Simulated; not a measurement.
Molecular dynamics, with input and output: FeNi3 (part 1 of 4)

- system: FeNi3 (disordered cell, 24 atoms in the cell)
- method: DFT PBE, scalar-relativistic, plane waves, PAW, no spin polarisation

It belongs to a series of runs on one base structure; here: Langevin dynamics at 300 K from the last frame before. Figures and captions count atoms from 1; the log counts them from 0 in places.

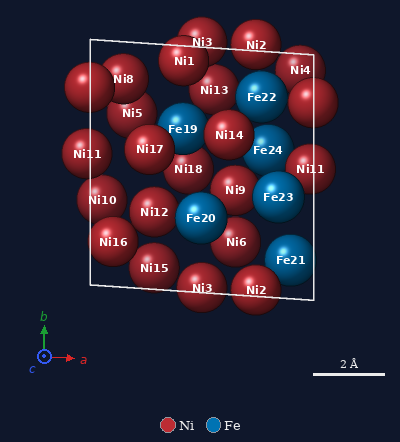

*The input geometry (spheres-only view of the cell of the calculation, along the c axis; atoms are numbered from 1 in the order of the input).*

## Input
```yaml
crystal:
  lattice:
    - [6.321209, -0.217258, -0.231539]
    - [-0.217258, 6.92089, -0.17954]
    - [-0.231539, -0.17954, 6.497919]
  atoms:
    - { symbol: Ni, position: [0.4184205401, 0.939673114, 0.8794340006] }
    - { symbol: Ni, position: [0.7416654778, 0.0258561183, 0.8313777189] }
    - { symbol: Ni, position: [0.4999260811, 0.0206729165, 0.5347276289] }
    - { symbol: Ni, position: [0.9407675263, 0.9332573869, 0.1953029771] }
    - { symbol: Ni, position: [0.1869494784, 0.710282887, 0.1792408858] }
    - { symbol: Ni, position: [0.6509272741, 0.2155928112, 0.1650119747] }
    - { symbol: Ni, position: [0.9977526807, 0.804998836, 0.8532595414] }
    - { symbol: Ni, position: [0.1491476954, 0.8494064847, 0.5337090335] }
    - { symbol: Ni, position: [0.6498435236, 0.4261079174, 0.5011195029] }
    - { symbol: Ni, position: [0.052957265, 0.3496354978, 0.2012798438] }
    - { symbol: Ni, position: [0.9857189162, 0.5339220834, 0.5561913337] }
    - { symbol: Ni, position: [0.2876682855, 0.31579955, 0.5227658148] }
    - { symbol: Ni, position: [0.5549906438, 0.8308944173, 0.1876845149] }
    - { symbol: Ni, position: [0.621251257, 0.6506325285, 0.8285176777] }
    - { symbol: Ni, position: [0.2867541838, 0.0877710284, 0.1907064304] }
    - { symbol: Ni, position: [0.1028560103, 0.183268061, 0.8621029897] }
    - { symbol: Ni, position: [0.2659864887, 0.5687139223, 0.8370099862] }
    - { symbol: Ni, position: [0.4401109285, 0.5003012433, 0.1560686447] }
    - { symbol: Fe, position: [0.4160410936, 0.6627052134, 0.466279542] }
    - { symbol: Fe, position: [0.4971017244, 0.3035001117, 0.8395904786] }
    - { symbol: Fe, position: [0.8972338816, 0.1568353715, 0.5581712422] }
    - { symbol: Fe, position: [0.7670679758, 0.8140697919, 0.5212821896] }
    - { symbol: Fe, position: [0.8427641041, 0.4108414316, 0.9262656952] }
    - { symbol: Fe, position: [0.7967814371, 0.5983229946, 0.2125344208] }
  symmetry: { detect: false }
basis:
  ecutwfc: 420
  xc_grid: 1
kpoints:
  mp_grid: { grid: [1, 1, 1], shift: [0.25, 0.25, 0.25] }
hamiltonian:
  xc: pbe
scf:
  occupations: { method: fermi_dirac, width: 0.05 }
  lower_state_search: "off"
  convergence: { dr2_threshold: 1.0e-05 }
output:
  forces: true
  stress: true
md:
  timestep: 3.0
  n_steps: 74
  ensemble: nvt_langevin
  friction: 0.03
  temperature: 300.0
  initial_velocities: maxwell_boltzmann
  seed: 31052
```

Run on 2 threads of Arm Neoverse V1, 24 GiB of memory available, shared host.

Command:
```bash
dft run input.yaml --threads 2 --pin off --max-ram 5120MiB --backend cpu --events-out ev --progress --plain --runs-dir out
```

## Output
```
Warning: scf.convergence.dr2_threshold = 1e-5 eV is looser than this run's default, which is 1e-7 eV or tighter. The error in the forces grows as the threshold's square root, so leave the key out unless less accurate forces are enough
Warning: output.stress: scf.convergence.dr2_threshold = 1e-5 eV is looser than the 2.4e-9 eV advised for a printed stress (1e-10 eV for each atom of the cell: 24). What an SCF threshold leaves in a stress goes as its square root, and in the free energy as the threshold itself, and one threshold admits the most on a small cell: of the crystals measured, under no hybrid functional and no lock of the moments, on runs that ended without the residual-converged pass, on stresses that held no estimate of that error, the worst erred by over 100 MPa in a component at 1e-7 eV an atom and by under 5 at 1e-10. Set scf.convergence.dr2_threshold to 2.4e-9 eV or tighter. The threshold is an SCF's pass mark: one that does not reach it within its budget of iterations ends unconverged, or closes short of it on a stop that the run arms, and scf.convergence.dr2_threshold's page says what that costs each kind of run
Engine: dft, aarch64-unknown-linux-gnu
Pseudopotentials: kind: paw
Pseudopotential: Ni, paw, valence charge 18, recommended cutoff 420 eV (normal), Ni.paw
Pseudopotential: Fe, paw, valence charge 16, recommended cutoff 420 eV (normal), Fe.paw
Functional definition: PBE
  parameter kappa = 0.804
  parameter beta = 0.06672455060314922
  exchange = pbe_x(kappa = kappa, mu = beta*pi^2/3)
  correlation = pbe_c(beta = beta)
Crystal: 24 atoms, lattice volume = 283.374 Å³
Basis set: ecut = 420 eV, 5551 PW (Γ)
Bands: 252, of which v1, the nominal top of the filled ones, is band 210 counted from 1 (209 counted from 0)
Symmetry: 1 space group operations
k-points: 1
Non-local potential: Ni, projectors of the file, l = 0: 3, l = 1: 2, l = 2: 3, l = 3: 1
Non-local potential: Fe, projectors of the file, l = 0: 3, l = 1: 2, l = 2: 3, l = 3: 1
PAW form: soft (Blöchl's): semilocal exchange-correlation on the pseudo side does not see the compensation charge
PAW one-centre angular grid: Ni, 590 points (default); XC on 64 Gauss nodes
PAW one-centre angular grid: Fe, 590 points (default); XC on 64 Gauss nodes
Initial density: superposition of atomic densities (neutral atoms: chi_scale 0, normalization atom), corrected by the library's trained network
Initial wavefunctions: pseudopotential atomic-orbital guess
Functional: x = pbe(κ = 0.804, μ = 0.2195149727645171), c = pbe(β = 0.06672455060314922)
SCF iter   1: F=—  HF=-131988.889923 eV  |F-HF|=—  |Δ(HF+E_count)|=         —  Δρ=2.63e-2  dr2=1.93e0  ethr=1.77e-3  ⟨swp⟩=4.0  Hψ=708  notcnv=0  defer=14
preconditioner: auto → Kerker (q_TF=auto, 2.913 Å⁻¹)  [metal: Δε(μ)=0.017 eV  Ē_g=5.549 eV  σ=0.050 eV  W_gap=0.09  n_scr=116 (ndim 8)  ℏωp=33.3 eV  f_vac=0.000  D(μ)=55.14/eV (n_scr^D=986)]
SCF iter   2: F=—  HF=-131988.820173 eV  |F-HF|=—  |Δ(HF+E_count)|=   6.97e-2  Δρ=1.05e-2  dr2=3.91e-1  ethr=4.59e-4  ⟨swp⟩=2.0  Hψ=297  notcnv=0  defer=15
SCF iter   3: F=—  HF=-131988.808712 eV  |F-HF|=—  |Δ(HF+E_count)|=   1.15e-2  Δρ=3.69e-3  dr2=6.16e-2  ethr=9.31e-5  ⟨swp⟩=1.0  Hψ=235  notcnv=0  defer=17
SCF iter   4: F=—  HF=-131988.806479 eV  |F-HF|=—  |Δ(HF+E_count)|=   2.23e-3  Δρ=8.81e-4  dr2=3.05e-3  ethr=1.47e-5  ⟨swp⟩=1.0  Hψ=235  notcnv=0  defer=17
SCF iter   5: F=—  HF=-131988.806094 eV  |F-HF|=—  |Δ(HF+E_count)|=   3.85e-4  Δρ=3.88e-4  dr2=7.41e-4  ethr=7.27e-7  ⟨swp⟩=2.0  Hψ=258  notcnv=0  defer=17
SCF iter   6: F=—  HF=-131988.806023 eV  |F-HF|=—  |Δ(HF+E_count)|=   7.13e-5  Δρ=1.92e-4  dr2=9.92e-5  ethr=1.76e-7  ⟨swp⟩=1.0  Hψ=235  notcnv=0  defer=17
SCF iter   7: F=—  HF=-131988.806011 eV  |F-HF|=—  |Δ(HF+E_count)|=   1.17e-5  Δρ=7.21e-5  dr2=1.77e-5  ethr=2.36e-8  ⟨swp⟩=2.0  Hψ=314  notcnv=0  defer=17
SCF iter   8: F=-131988.806007 eV  HF=-131988.806011 eV  |F-HF|=3.74e-6  |Δ(HF+E_count)|=   2.24e-7  Δρ=3.71e-5  dr2=4.62e-6  ethr=2.38e-9  ⟨swp⟩=4.0  Hψ=699  notcnv=0
SCF 1 converged in 8 iterations: F = -131988.806007 eV  dr2 = 4.62e-6
  greatest PAW one-centre occupation: 1.001 electrons in one spin orbital (limit 2), on the Ni atom at site 14 (counted from 0), in its partial waves of l = 1
md step     0: t =     0.00 fs  T =   287.5 K  F+E_penalty+E_count = -131988.80600702 eV  E_kin = 0.891894 eV  P_inst = -6.9186 GPa  (8 SCF iters)
Initial density: handed on by an earlier stage of this run
Initial wavefunctions: those handed on with the density
iter 1 solved again at ethr=2.40e-5 eV; its pass at ethr=3.10e-3 eV (dr2=1.01e-1 eV) is discarded
SCF iter   1: F=—  HF=-131988.835059 eV  |F-HF|=—  |Δ(HF+E_count)|=         —  Δρ=4.86e-3  dr2=1.03e-1  ethr=2.40e-5  ⟨swp⟩=2.0  Hψ=1127  notcnv=0
preconditioner: auto → Kerker (q_TF=auto, 2.913 Å⁻¹)  [metal: Δε(μ)=0.063 eV  Ē_g=5.614 eV  σ=0.050 eV  W_gap=0.28  n_scr=116 (ndim 8)  ℏωp=33.3 eV  f_vac=0.000  D(μ)=59.65/eV (n_scr^D=1144)]
SCF iter   2: F=—  HF=-131988.832253 eV  |F-HF|=—  |Δ(HF+E_count)|=   2.81e-3  Δρ=2.35e-3  dr2=3.06e-2  ethr=2.40e-5  ⟨swp⟩=1.0  Hψ=252  notcnv=0
SCF iter   3: F=—  HF=-131988.830658 eV  |F-HF|=—  |Δ(HF+E_count)|=   1.59e-3  Δρ=7.47e-4  dr2=3.02e-3  ethr=7.28e-6  ⟨swp⟩=1.0  Hψ=252  notcnv=0
SCF iter   4: F=—  HF=-131988.830311 eV  |F-HF|=—  |Δ(HF+E_count)|=   3.48e-4  Δρ=2.59e-4  dr2=1.74e-4  ethr=7.18e-7  ⟨swp⟩=2.0  Hψ=266  notcnv=0
SCF iter   5: F=—  HF=-131988.830277 eV  |F-HF|=—  |Δ(HF+E_count)|=   3.32e-5  Δρ=1.37e-4  dr2=3.61e-5  ethr=4.14e-8  ⟨swp⟩=2.0  Hψ=412  notcnv=0
SCF iter   6: F=-131988.830270 eV  HF=-131988.830273 eV  |F-HF|=2.53e-6  |Δ(HF+E_count)|=   4.68e-6  Δρ=4.77e-5  dr2=3.56e-6  ethr=2.38e-9  ⟨swp⟩=4.0  Hψ=761  notcnv=0
SCF 2 converged in 6 iterations: F = -131988.830270 eV  dr2 = 3.56e-6
md step     1: t =     3.00 fs  T =   276.4 K  F+E_penalty+E_count = -131988.83027014 eV  E_kin = 0.857398 eV  P_inst = -6.9669 GPa  (6 SCF iters)
[... from here on the SCF iterations and repeated set-up lines of each step are left out, up to the last step ...]
SCF 3 converged in 6 iterations: F = -131988.913384 eV  dr2 = 5.71e-6
md step     2: t =     6.00 fs  T =   296.7 K  F+E_penalty+E_count = -131988.91338352 eV  E_kin = 0.920345 eV  P_inst = -7.0992 GPa  (6 SCF iters)
SCF 4 converged in 6 iterations: F = -131989.033688 eV  dr2 = 5.60e-6
md step     3: t =     9.00 fs  T =   287.9 K  F+E_penalty+E_count = -131989.03368841 eV  E_kin = 0.893240 eV  P_inst = -7.3377 GPa  (6 SCF iters)
SCF 5 converged in 6 iterations: F = -131989.169263 eV  dr2 = 7.61e-6
md step     4: t =    12.00 fs  T =   324.8 K  F+E_penalty+E_count = -131989.16926285 eV  E_kin = 1.007741 eV  P_inst = -7.5477 GPa  (6 SCF iters)
SCF 6 converged in 5 iterations: F = -131989.315813 eV  dr2 = 2.25e-6
md step     5: t =    15.00 fs  T =   377.8 K  F+E_penalty+E_count = -131989.31581320 eV  E_kin = 1.171938 eV  P_inst = -7.7784 GPa  (5 SCF iters)
SCF 7 converged in 5 iterations: F = -131989.474035 eV  dr2 = 4.26e-6
md step     6: t =    18.00 fs  T =   492.4 K  F+E_penalty+E_count = -131989.47403480 eV  E_kin = 1.527541 eV  P_inst = -7.9697 GPa  (5 SCF iters)
SCF 8 converged in 5 iterations: F = -131989.624725 eV  dr2 = 2.70e-6
md step     7: t =    21.00 fs  T =   483.1 K  F+E_penalty+E_count = -131989.62472506 eV  E_kin = 1.498738 eV  P_inst = -8.2841 GPa  (5 SCF iters)
SCF 9 converged in 5 iterations: F = -131989.759655 eV  dr2 = 7.68e-6
md step     8: t =    24.00 fs  T =   470.4 K  F+E_penalty+E_count = -131989.75965531 eV  E_kin = 1.459199 eV  P_inst = -8.5805 GPa  (5 SCF iters)
SCF 10 converged in 5 iterations: F = -131989.880651 eV  dr2 = 2.90e-6
md step     9: t =    27.00 fs  T =   478.5 K  F+E_penalty+E_count = -131989.88065067 eV  E_kin = 1.484344 eV  P_inst = -8.8437 GPa  (5 SCF iters)
SCF 11 converged in 6 iterations: F = -131989.993736 eV  dr2 = 6.41e-6
md step    10: t =    30.00 fs  T =   464.2 K  F+E_penalty+E_count = -131989.99373638 eV  E_kin = 1.440179 eV  P_inst = -9.1466 GPa  (6 SCF iters)
SCF 12 converged in 5 iterations: F = -131990.091721 eV  dr2 = 1.80e-6
md step    11: t =    33.00 fs  T =   478.2 K  F+E_penalty+E_count = -131990.09172087 eV  E_kin = 1.483531 eV  P_inst = -9.4069 GPa  (5 SCF iters)
SCF 13 converged in 5 iterations: F = -131990.173369 eV  dr2 = 2.93e-6
md step    12: t =    36.00 fs  T =   498.2 K  F+E_penalty+E_count = -131990.17336943 eV  E_kin = 1.545468 eV  P_inst = -9.6317 GPa  (5 SCF iters)
SCF 14 converged in 5 iterations: F = -131990.238574 eV  dr2 = 2.07e-6
md step    13: t =    39.00 fs  T =   497.5 K  F+E_penalty+E_count = -131990.23857403 eV  E_kin = 1.543384 eV  P_inst = -9.8501 GPa  (5 SCF iters)
SCF 15 converged in 5 iterations: F = -131990.292470 eV  dr2 = 4.57e-6
md step    14: t =    42.00 fs  T =   432.3 K  F+E_penalty+E_count = -131990.29247020 eV  E_kin = 1.341146 eV  P_inst = -10.1195 GPa  (5 SCF iters)
SCF 16 converged in 5 iterations: F = -131990.343355 eV  dr2 = 4.09e-6
md step    15: t =    45.00 fs  T =   388.1 K  F+E_penalty+E_count = -131990.34335490 eV  E_kin = 1.203893 eV  P_inst = -10.3531 GPa  (5 SCF iters)
SCF 17 converged in 5 iterations: F = -131990.385520 eV  dr2 = 3.61e-6
md step    16: t =    48.00 fs  T =   387.5 K  F+E_penalty+E_count = -131990.38551958 eV  E_kin = 1.202250 eV  P_inst = -10.5182 GPa  (5 SCF iters)
SCF 18 converged in 5 iterations: F = -131990.416056 eV  dr2 = 3.61e-6
md step    17: t =    51.00 fs  T =   384.7 K  F+E_penalty+E_count = -131990.41605586 eV  E_kin = 1.193319 eV  P_inst = -10.6650 GPa  (5 SCF iters)
SCF 19 converged in 5 iterations: F = -131990.432986 eV  dr2 = 3.52e-6
md step    18: t =    54.00 fs  T =   386.8 K  F+E_penalty+E_count = -131990.43298555 eV  E_kin = 1.199961 eV  P_inst = -10.7655 GPa  (5 SCF iters)
SCF 20 converged in 5 iterations: F = -131990.441469 eV  dr2 = 4.78e-6
md step    19: t =    57.00 fs  T =   390.0 K  F+E_penalty+E_count = -131990.44146914 eV  E_kin = 1.209937 eV  P_inst = -10.8256 GPa  (5 SCF iters)
SCF 21 converged in 6 iterations: F = -131990.444933 eV  dr2 = 7.86e-6
md step    20: t =    60.00 fs  T =   354.1 K  F+E_penalty+E_count = -131990.44493300 eV  E_kin = 1.098480 eV  P_inst = -10.9148 GPa  (6 SCF iters)
SCF 22 converged in 5 iterations: F = -131990.461473 eV  dr2 = 6.10e-6
md step    21: t =    63.00 fs  T =   323.7 K  F+E_penalty+E_count = -131990.46147320 eV  E_kin = 1.004202 eV  P_inst = -11.0076 GPa  (5 SCF iters)
SCF 23 converged in 5 iterations: F = -131990.496280 eV  dr2 = 3.08e-6
md step    22: t =    66.00 fs  T =   324.3 K  F+E_penalty+E_count = -131990.49628048 eV  E_kin = 1.005999 eV  P_inst = -11.0910 GPa  (5 SCF iters)
SCF 24 converged in 5 iterations: F = -131990.553015 eV  dr2 = 5.72e-6
md step    23: t =    69.00 fs  T =   347.9 K  F+E_penalty+E_count = -131990.55301548 eV  E_kin = 1.079374 eV  P_inst = -11.1924 GPa  (5 SCF iters)
SCF 25 converged in 5 iterations: F = -131990.631986 eV  dr2 = 3.12e-6
md step    24: t =    72.00 fs  T =   359.6 K  F+E_penalty+E_count = -131990.63198566 eV  E_kin = 1.115554 eV  P_inst = -11.3359 GPa  (5 SCF iters)
SCF 26 converged in 4 iterations: F = -131990.710786 eV  dr2 = 8.64e-6
md step    25: t =    75.00 fs  T =   386.6 K  F+E_penalty+E_count = -131990.71078564 eV  E_kin = 1.199275 eV  P_inst = -11.4407 GPa  (4 SCF iters)
SCF 27 converged in 5 iterations: F = -131990.772699 eV  dr2 = 2.38e-6
md step    26: t =    78.00 fs  T =   390.6 K  F+E_penalty+E_count = -131990.77269932 eV  E_kin = 1.211872 eV  P_inst = -11.5335 GPa  (5 SCF iters)
SCF 28 converged in 5 iterations: F = -131990.821992 eV  dr2 = 6.18e-6
md step    27: t =    81.00 fs  T =   437.2 K  F+E_penalty+E_count = -131990.82199215 eV  E_kin = 1.356167 eV  P_inst = -11.5574 GPa  (5 SCF iters)
SCF 29 converged in 5 iterations: F = -131990.874303 eV  dr2 = 8.66e-6
md step    28: t =    84.00 fs  T =   419.5 K  F+E_penalty+E_count = -131990.87430284 eV  E_kin = 1.301237 eV  P_inst = -11.6546 GPa  (5 SCF iters)
SCF 30 converged in 5 iterations: F = -131990.921049 eV  dr2 = 5.04e-6
md step    29: t =    87.00 fs  T =   366.2 K  F+E_penalty+E_count = -131990.92104929 eV  E_kin = 1.136105 eV  P_inst = -11.7866 GPa  (5 SCF iters)
SCF 31 converged in 6 iterations: F = -131990.959423 eV  dr2 = 2.45e-6
md step    30: t =    90.00 fs  T =   374.8 K  F+E_penalty+E_count = -131990.95942330 eV  E_kin = 1.162847 eV  P_inst = -11.8464 GPa  (6 SCF iters)
SCF 32 converged in 5 iterations: F = -131990.990624 eV  dr2 = 7.96e-6
md step    31: t =    93.00 fs  T =   380.7 K  F+E_penalty+E_count = -131990.99062434 eV  E_kin = 1.180961 eV  P_inst = -11.8889 GPa  (5 SCF iters)
SCF 33 converged in 5 iterations: F = -131991.020965 eV  dr2 = 5.01e-6
md step    32: t =    96.00 fs  T =   308.2 K  F+E_penalty+E_count = -131991.02096503 eV  E_kin = 0.956056 eV  P_inst = -12.0129 GPa  (5 SCF iters)
SCF 34 converged in 6 iterations: F = -131991.059654 eV  dr2 = 1.65e-6
md step    33: t =    99.00 fs  T =   365.1 K  F+E_penalty+E_count = -131991.05965421 eV  E_kin = 1.132725 eV  P_inst = -12.0078 GPa  (6 SCF iters)
SCF 35 converged in 5 iterations: F = -131991.094186 eV  dr2 = 2.56e-6
md step    34: t =   102.00 fs  T =   328.2 K  F+E_penalty+E_count = -131991.09418619 eV  E_kin = 1.018068 eV  P_inst = -12.1006 GPa  (5 SCF iters)
SCF 36 converged in 5 iterations: F = -131991.115772 eV  dr2 = 2.02e-6
md step    35: t =   105.00 fs  T =   365.7 K  F+E_penalty+E_count = -131991.11577190 eV  E_kin = 1.134353 eV  P_inst = -12.0701 GPa  (5 SCF iters)
SCF 37 converged in 5 iterations: F = -131991.137774 eV  dr2 = 5.71e-6
md step    36: t =   108.00 fs  T =   341.8 K  F+E_penalty+E_count = -131991.13777377 eV  E_kin = 1.060461 eV  P_inst = -12.1293 GPa  (5 SCF iters)
SCF 38 converged in 5 iterations: F = -131991.166601 eV  dr2 = 3.30e-6
md step    37: t =   111.00 fs  T =   363.1 K  F+E_penalty+E_count = -131991.16660141 eV  E_kin = 1.126274 eV  P_inst = -12.1623 GPa  (5 SCF iters)
SCF 39 converged in 5 iterations: F = -131991.188736 eV  dr2 = 2.73e-6
```

The PBE dynamics run behind this (24 atoms in its input) took 6.7 min on 2 threads of Arm Neoverse V1. The machine was shared with other jobs. The program was a development build.
